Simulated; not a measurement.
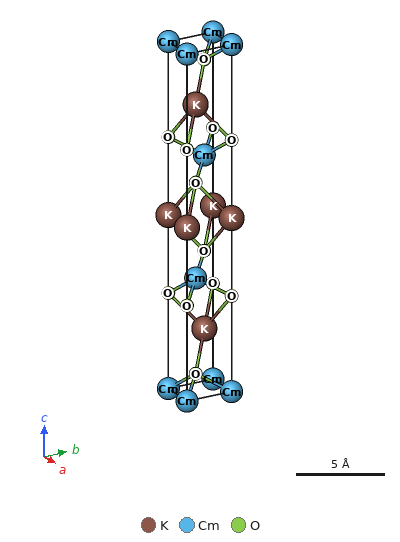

Fig. 1: The structure as given in the input (ball-and-stick view of the cell 3 times as large as that of the calculation, set on its symmetry axes, seen slightly off an axis).

# Run report: KCmO$_{2}$, geometry relaxation (part 1 of 3)

The run: geometry relaxation of KCmO$_{2}$ (R-3m, 4 atoms in the cell). Method and program: DFT PBE+U, scalar-relativistic, plane waves, PAW, Ueff = 4 eV on Cm f, spin-polarised.

The structure was built on a prototype by a generator; it need not be a known phase. It belongs to a series of runs on one base structure; here: volume 20.179 Å³/atom.

Input
```yaml
crystal:
  lattice:
    - [1.8567301366, 1.0719836442, 6.7587787995]
    - [-1.8567301366, 1.0719836442, 6.7587787995]
    - [0.0, -2.1439672884, 6.7587787995]
  atoms:
    - { symbol: K, position: [0.5, 0.5, 0.5] }
    - { symbol: Cm, position: [0.0, 0.0, 0.0], spin: 7.2 }
    - { symbol: O, position: [0.2753469569, 0.2753469569, 0.2753469569] }
    - { symbol: O, position: [0.7246530431, 0.7246530431, 0.7246530431] }
basis:
  ecutwfc: 420
  ecutrho_ratio: 4
kpoints:
  mp_grid: { grid: [6, 6, 6] }
hamiltonian:
  xc: pbe
  hubbard:
    sites:
      - { species: Cm, l: f, u_eff: 4.0, starting_ns: start.occupation_matrices }
    ns_hold: { iters: 6 }
scf:
  occupations: { method: gaussian, width: 0.05 }
  lower_state_search: "off"
output:
  forces: true
  stress: true
  eigenvalues: true
  populations: true
magnetization:
  spin_polarized: true
relax:
  f_tol: 0.04
  max_steps: 40
  cell: { stress_tol: 0.4, fix: [volume] }
```

Launched with:
```bash
dft run input.yaml --threads 2 --pin off --max-ram 3072MiB --backend cpu --events-out ev --progress --plain --runs-dir out
```

Output
```
basis.fft_grid_basis auto: the FFT boxes are laid along the combinations [[1, 0, -1], [0, 1, -1], [0, 0, 1]] of the cell's own vectors, 3.713, 3.713 and 7.091 Å long. The dense box has 25×25×48 points. Along the cell's own vectors, as sized, it would have 48×48×48, 3.69 times as many. Of the 12 symmetry operations that the crystal satisfies within crystal.symmetry.tolerance (time reversal apart; of a slab, those that keep its plane) the dense box along the cell's own vectors carries 12, and the one as laid loses 8 of those. basis.fft_grid_basis: typed keeps the cell's own vectors: state it where this run's energies or levels are differenced outside the engine with another run's, or held beside a run that keeps those vectors.
K: projections on atomic orbitals take those of the free atom [Ne] 3s2 3p6 4s1, of charge +0.00 (hamiltonian.pseudopotentials.projection_atoms); the dataset's partial waves leave at most 2.3e-7 of an orbital's norm unspanned inside its sphere
Cm: projections on atomic orbitals take those of the free atom [Xe 4f14 5d10] 5f7 6s2 6p6 6d1 7s2, of charge +0.00 (hamiltonian.pseudopotentials.projection_atoms); the dataset's partial waves leave at most 1.5e-4 of an orbital's norm unspanned inside its sphere
O: projections on atomic orbitals take those of the free atom [He] 2s2 2p4, of charge +0.00 (hamiltonian.pseudopotentials.projection_atoms); the dataset's partial waves leave at most 1.9e-8 of an orbital's norm unspanned inside its sphere
hamiltonian.hubbard.sites[].starting_ns: atoms 1 take their starting occupation matrices from start.occupation_matrices, whose run converged (SHA-256 )
Engine: dft, x86_64-unknown-linux-gnu
Pseudopotentials: kind: paw
Pseudopotential: K, paw, valence charge 9, recommended cutoff 420 eV (normal), K.paw
Pseudopotential: Cm, paw, valence charge 18, recommended cutoff 420 eV (normal), Cm.paw
Pseudopotential: O, paw, valence charge 6, recommended cutoff 420 eV (normal), O.paw
Functional definition: PBE
  parameter kappa = 0.804
  parameter beta = 0.06672455060314922
  exchange = pbe_x(kappa = kappa, mu = beta*pi^2/3)
  correlation = pbe_c(beta = beta)
Crystal: 4 atoms, lattice volume = 80.715 Å³
Basis set: ecut = 420 eV, 1571 PW (Γ), FFT grids on a1−a3, a2−a3, a3, exchange–correlation on 50×50×96 points (8 copies of the dense FFT grid, shifted against one another)
Bands: 28, of which v1, the nominal top of the filled ones, is band 20 counted from 1 (19 counted from 0)
Symmetry: 12 space group operations
Space group: R-3m (ITA 166), of the structure as read, at distance tolerance 4.3e-5 Å
Magnetic group: BNS 166.97 (UNI 1327), of the structure as read, at distance tolerance 4.3e-5 Å
k-points: 32 of 216
Non-local potential: K, projectors of the file, l = 0: 3, l = 1: 2, l = 2: 2
Non-local potential: Cm, projectors of the file, l = 0: 3, l = 1: 2, l = 2: 2, l = 3: 3
Non-local potential: O, projectors of the file, l = 0: 2, l = 1: 2, l = 2: 1
PAW form: soft (Blöchl's): semilocal exchange-correlation on the pseudo side does not see the compensation charge
PAW one-centre angular grid: K, 110 points (default); XC on 64 Gauss nodes
PAW one-centre angular grid: Cm, 590 points (default); XC on 64 Gauss nodes
PAW one-centre angular grid: O, 110 points (default); XC on 64 Gauss nodes
Initial density: superposition of atomic densities (chi_scale 0.1, normalization cell, long waves kept (reshape's long-wave potential 0.20 eV rms))
Starting moments: Σ|m| = 7.2 μB on 1 of 4 sites
Initial wavefunctions: pseudopotential atomic-orbital guess
Functional: x = pbe(κ = 0.804, μ = 0.2195149727645171), c = pbe(β = 0.06672455060314922)
SCF iter   1: F=—  HF=-18871.290225 eV  |F-HF|=—  |Δ(HF+E_count)|=         —  Δρ=1.22e-1 (↑1.22e-1 ↓9.18e-2)  dr2=8.50e0  dr2_m=6.76e0  M=7.000 μB ∫|m|=7.049 μB  β_m=1.00  ethr=3.10e-3  ⟨swp⟩=7.1  Hψ=8401  notcnv=0
preconditioner: auto → Resta (q_TF=auto, 2.417 Å⁻¹)  ε∞=4.6  [insulator: Δε(μ)=0.792 eV  Ē_g=12.889 eV  σ=0.050 eV  W_gap=1.00  n_scr=22 (ndim 8)  ℏωp=24.5 eV  f_vac=0.000  D(μ)=0.00/eV (n_scr^D=0)  ε∞_Penn≈4.6]
spin=Collinear: Resta preconditioning applied to the charge; magnetization (m = ρ↑ − ρ↓) channel mixes plain (no charge-response kernel on spin).
SCF iter   2: F=—  HF=-18867.931466 eV  |F-HF|=—  |Δ(HF+E_count)|=    3.36e0  Δρ=2.76e-2 (↑2.76e-2 ↓2.17e-2)  dr2=6.55e-1  dr2_m=3.27e-1  M=7.000 μB ∫|m|=7.062 μB  β_m=1.00  ethr=3.10e-3  ⟨swp⟩=2.9  Hψ=4249  notcnv=0  defer=127
SCF iter   3: F=—  HF=-18868.956523 eV  |F-HF|=—  |Δ(HF+E_count)|=    1.03e0  Δρ=1.10e-2 (↑1.10e-2 ↓8.02e-3)  dr2=3.31e-1  dr2_m=6.31e-3  M=7.000 μB ∫|m|=7.061 μB  β_m=1.00  ethr=1.68e-3  ⟨swp⟩=2.2  Hψ=2375  notcnv=0  defer=127
SCF iter   4: F=—  HF=-18870.167134 eV  |F-HF|=—  |Δ(HF+E_count)|=    1.21e0  Δρ=4.58e-3 (↑4.58e-3 ↓3.01e-3)  dr2=2.89e-2  dr2_m=1.74e-3  M=7.000 μB ∫|m|=7.085 μB  β_m=0.30  ethr=8.47e-4  ⟨swp⟩=2.8  Hψ=3699  notcnv=0  defer=121
Mixer restart at iter 4: flushing history
spin-set hold released at iteration 4 (site moments contracting): the magnetisation degrees of freedom join the quasi-Newton model from the next iteration; the mixer history was flushed
SCF iter   5: F=—  HF=-18870.844806 eV  |F-HF|=—  |Δ(HF+E_count)|=   6.78e-1  Δρ=2.89e-3 (↑2.89e-3 ↓2.28e-3)  dr2=1.24e-2  dr2_m=1.29e-3  M=7.000 μB ∫|m|=7.086 μB  β_m=0.64  ethr=7.40e-5  ⟨swp⟩=2.2  Hψ=3726  notcnv=0  defer=105
SCF iter   6: F=—  HF=-18871.430116 eV  |F-HF|=—  |Δ(HF+E_count)|=   5.85e-1  Δρ=1.47e-3 (↑1.47e-3 ↓5.15e-4)  dr2=1.80e-3  dr2_m=4.26e-4  M=7.000 μB ∫|m|=7.095 μB  β_m=0.60  ethr=3.19e-5  ⟨swp⟩=2.5  Hψ=3821  notcnv=0  defer=105
SCF iter   7: F=—  HF=-18871.430628 eV  |F-HF|=—  |Δ(HF+E_count)|=   5.12e-4  Δρ=4.80e-4 (↑4.80e-4 ↓3.60e-4)  dr2=4.42e-4  dr2_m=5.10e-5  M=7.000 μB ∫|m|=7.095 μB  β_m=0.60  ethr=4.62e-6  ⟨swp⟩=2.2  Hψ=3251  notcnv=0  defer=97
Mixer restart at iter 7: flushing history
SCF iter   8: F=—  HF=-18871.431498 eV  |F-HF|=—  |Δ(HF+E_count)|=         —  Δρ=1.32e-4 (↑1.26e-4 ↓1.32e-4)  dr2=8.82e-5  dr2_m=4.98e-7  M=7.000 μB ∫|m|=7.097 μB  β_m=0.60  ethr=1.13e-6  ⟨swp⟩=2.0  Hψ=2979  notcnv=0  defer=97
SCF iter   9: F=—  HF=-18871.431591 eV  |F-HF|=—  |Δ(HF+E_count)|=   9.33e-5  Δρ=9.45e-5 (↑9.45e-5 ↓8.26e-5)  dr2=3.47e-5  dr2_m=2.61e-7  M=7.000 μB ∫|m|=7.097 μB  β_m=0.80  ethr=2.26e-7  ⟨swp⟩=2.0  Hψ=2120  notcnv=0  defer=97
SCF iter  10: F=—  HF=-18871.431669 eV  |F-HF|=—  |Δ(HF+E_count)|=   7.78e-5  Δρ=7.72e-5 (↑7.48e-5 ↓7.72e-5)  dr2=2.00e-5  dr2_m=5.08e-8  M=7.000 μB ∫|m|=7.097 μB  β_m=0.66  ethr=8.89e-8  ⟨swp⟩=2.1  Hψ=2581  notcnv=0  defer=97
SCF iter  11: F=—  HF=-18871.431671 eV  |F-HF|=—  |Δ(HF+E_count)|=   1.80e-6  Δρ=1.42e-5 (↑1.42e-5 ↓1.30e-5)  dr2=6.13e-7  dr2_m=1.17e-8  M=7.000 μB ∫|m|=7.098 μB  β_m=0.69  ethr=5.12e-8  ⟨swp⟩=2.0  Hψ=2523  notcnv=0  defer=97
SCF iter  12: F=—  HF=-18871.431671 eV  |F-HF|=—  |Δ(HF+E_count)|=   3.32e-7  Δρ=4.36e-6 (↑4.36e-6 ↓3.92e-6)  dr2=1.03e-7  dr2_m=5.51e-10  M=7.000 μB ∫|m|=7.098 μB  β_m=0.78  ethr=1.57e-9  ⟨swp⟩=2.1  Hψ=2564  notcnv=0  defer=97
iter 13 did not close the SCF: its close was put off until two iterations running show no level that it waits for move by more than its bar (scf_convergence_deferred on its scf_iter line)
SCF iter  13: F=-18871.431671 eV  HF=-18871.431671 eV  |F-HF|=6.12e-9  |Δ(HF+E_count)|=   7.44e-8  Δρ=1.51e-6 (↑1.44e-6 ↓1.51e-6)  dr2=1.23e-8  dr2_m=9.76e-11  M=7.000 μB ∫|m|=7.098 μB  β_m=0.89  ethr=2.56e-10  ⟨swp⟩=9.2  Hψ=7284  notcnv=0
iter 14 did not close the SCF: its close was put off until two iterations running show no level that it waits for move by more than its bar (scf_convergence_deferred on its scf_iter line)
SCF iter  14: F=-18871.431671 eV  HF=-18871.431671 eV  |F-HF|=1.93e-10  |Δ(HF+E_count)|=   8.65e-9  Δρ=2.26e-7 (↑2.24e-7 ↓2.26e-7)  dr2=2.66e-10  dr2_m=5.61e-13  M=7.000 μB ∫|m|=7.098 μB  β_m=0.95  ethr=3.14e-11  ⟨swp⟩=1.9  Hψ=4827  notcnv=0
SCF iter  15: F=-18871.431671 eV  HF=-18871.431671 eV  |F-HF|=1.46e-11  |Δ(HF+E_count)|=  2.58e-10  Δρ=6.71e-8 (↑6.71e-8 ↓5.92e-8)  dr2=1.83e-11  dr2_m=3.81e-14  M=7.000 μB ∫|m|=7.098 μB  ethr=1.00e-12  ⟨swp⟩=1.0  Hψ=4637  notcnv=0
SCF 1 converged in 15 iterations: F = -18871.431671 eV  dr2 = 1.83e-11
  greatest PAW one-centre occupation: 0.994 electrons in one spin orbital (limit 2), on the Cm atom at site 1 (counted from 0), in its partial waves of l = 0
relax step   1: F+E_penalty+E_count = -18871.43167112 eV  Δ(F+E_penalty+E_count) = +0.000e0 eV  max|allowed force component| = 3.360e-1 eV/Å  Δτ_max = 0.0000 Å  P = -4.976 GPa  Ω = 80.715 Å³  fix = [volume]  reactions: volume -4.976 GPa  (15 SCF iters, dr2 threshold 1.00e-7 eV, accepted)
Initial density: handed on by an earlier stage of this run
Starting moments: Σ|m| = 7.2 μB on 1 of 4 sites; this step starts from the density that it was given
Initial wavefunctions: those handed on with the density
iter 1 solved again at ethr=7.46e-5 eV; its pass at ethr=3.10e-3 eV (dr2=2.91e-2 eV) is discarded
SCF iter   1: F=—  HF=-18871.423254 eV  |F-HF|=—  |Δ(HF+E_count)|=         —  Δρ=4.70e-3 (↑4.70e-3 ↓4.02e-3)  dr2=2.88e-2  dr2_m=1.20e-3  M=7.000 μB ∫|m|=7.113 μB  β_m=0.30  ethr=7.46e-5  ⟨swp⟩=1.3  Hψ=9546  notcnv=0
preconditioner: auto → Resta (q_TF=auto, 2.417 Å⁻¹)  ε∞=4.2  [insulator: Δε(μ)=1.886 eV  Ē_g=13.615 eV  σ=0.050 eV  W_gap=1.00  n_scr=22 (ndim 8)  ℏωp=24.5 eV  f_vac=0.081  D(μ)=0.00/eV (n_scr^D=0)  ε∞_Penn≈4.2]
spin=Collinear: Resta preconditioning applied to the charge; magnetization (m = ρ↑ − ρ↓) channel mixes plain (no charge-response kernel on spin).
SCF iter   2: F=—  HF=-18871.418514 eV  |F-HF|=—  |Δ(HF+E_count)|=   4.74e-3  Δρ=2.92e-3 (↑2.92e-3 ↓2.58e-3)  dr2=1.04e-2  dr2_m=6.57e-4  M=7.000 μB ∫|m|=7.113 μB  β_m=0.49  ethr=7.39e-5  ⟨swp⟩=1.6  Hψ=2019  notcnv=0
SCF iter   3: F=—  HF=-18871.416551 eV  |F-HF|=—  |Δ(HF+E_count)|=   1.96e-3  Δρ=1.05e-3 (↑1.05e-3 ↓8.52e-4)  dr2=1.55e-3  dr2_m=9.03e-5  M=7.000 μB ∫|m|=7.116 μB  β_m=0.51  ethr=2.67e-5  ⟨swp⟩=2.0  Hψ=2586  notcnv=0
SCF iter   4: F=—  HF=-18871.416401 eV  |F-HF|=—  |Δ(HF+E_count)|=   1.50e-4  Δρ=2.66e-4 (↑2.48e-4 ↓2.66e-4)  dr2=1.48e-4  dr2_m=5.03e-6  M=7.000 μB ∫|m|=7.117 μB  β_m=0.68  ethr=3.96e-6  ⟨swp⟩=2.0  Hψ=2455  notcnv=0
SCF iter   5: F=—  HF=-18871.416388 eV  |F-HF|=—  |Δ(HF+E_count)|=   1.36e-5  Δρ=5.62e-5 (↑5.62e-5 ↓4.88e-5)  dr2=1.12e-5  dr2_m=1.67e-7  M=7.000 μB ∫|m|=7.117 μB  β_m=0.70  ethr=3.81e-7  ⟨swp⟩=2.1  Hψ=2294  notcnv=0
SCF iter   6: F=—  HF=-18871.416387 eV  |F-HF|=—  |Δ(HF+E_count)|=   1.06e-6  Δρ=2.15e-5 (↑2.03e-5 ↓2.15e-5)  dr2=1.31e-6  dr2_m=5.57e-8  M=7.000 μB ∫|m|=7.118 μB  β_m=0.85  ethr=2.88e-8  ⟨swp⟩=2.1  Hψ=2750  notcnv=0
SCF iter   7: F=—  HF=-18871.416387 eV  |F-HF|=—  |Δ(HF+E_count)|=   5.92e-7  Δρ=3.19e-6 (↑2.77e-6 ↓3.19e-6)  dr2=3.43e-8  dr2_m=5.97e-10  M=7.000 μB ∫|m|=7.118 μB  β_m=0.85  ethr=1.03e-9  ⟨swp⟩=6.0  Hψ=7453  notcnv=0
Mixer restart at iter 7: flushing history
SCF iter   8: F=—  HF=-18871.416388 eV  |F-HF|=—  |Δ(HF+E_count)|=         —  Δρ=3.22e-6 (↑2.74e-6 ↓3.22e-6)  dr2=3.34e-8  dr2_m=6.97e-10  M=7.000 μB ∫|m|=7.118 μB  β_m=0.85  ethr=8.80e-11  ⟨swp⟩=1.0  Hψ=1792  notcnv=0
SCF iter   9: F=—  HF=-18871.416442 eV  |F-HF|=—  |Δ(HF+E_count)|=   5.38e-5  Δρ=1.59e-5 (↑1.36e-6 ↓1.59e-5)  dr2=2.88e-7  dr2_m=4.93e-8  M=7.000 μB ∫|m|=7.118 μB  β_m=0.93  ethr=8.57e-11  ⟨swp⟩=3.7  Hψ=4842  notcnv=0
SCF iter  10: F=—  HF=-18871.416444 eV  |F-HF|=—  |Δ(HF+E_count)|=   1.79e-6  Δρ=1.54e-5 (↑1.54e-5 ↓1.02e-5)  dr2=4.48e-7  dr2_m=9.91e-9  M=7.000 μB ∫|m|=7.118 μB  β_m=0.78  ethr=8.57e-11  ⟨swp⟩=5.0  Hψ=6978  notcnv=0
SCF iter  11: F=-18871.416444 eV  HF=-18871.416444 eV  |F-HF|=5.07e-8  |Δ(HF+E_count)|=   9.56e-8  Δρ=6.18e-6 (↑2.89e-6 ↓6.18e-6)  dr2=5.90e-8  dr2_m=3.42e-9  M=7.000 μB ∫|m|=7.118 μB  ethr=8.57e-11  ⟨swp⟩=2.0  Hψ=5665  notcnv=0
SCF 2 converged in 11 iterations: F = -18871.416444 eV  dr2 = 5.90e-8
relax step   2: F+E_penalty+E_count = -18871.41644374 eV  Δ(F+E_penalty+E_count) = +1.523e-2 eV  max|allowed force component| = 5.146e-1 eV/Å  Δτ_max = 0.0992 Å  P = -7.513 GPa  Ω = 80.715 Å³  energy of the carried Pulay correction = -2.975e-17 eV  fix = [volume]  (11 SCF iters, dr2 threshold 4.00e-7 eV, rejected (line search))
iter 1 solved again at ethr=2.34e-5 eV; its pass at ethr=3.10e-3 eV (dr2=9.11e-3 eV) is discarded
```

Timing: the PBE+U fixed-volume relaxation behind this (4 atoms in its input) needed 23 s on 2 threads of AMD EPYC 7R43 (Zen 3). The host was shared, so the time is rough. The program was a development build.
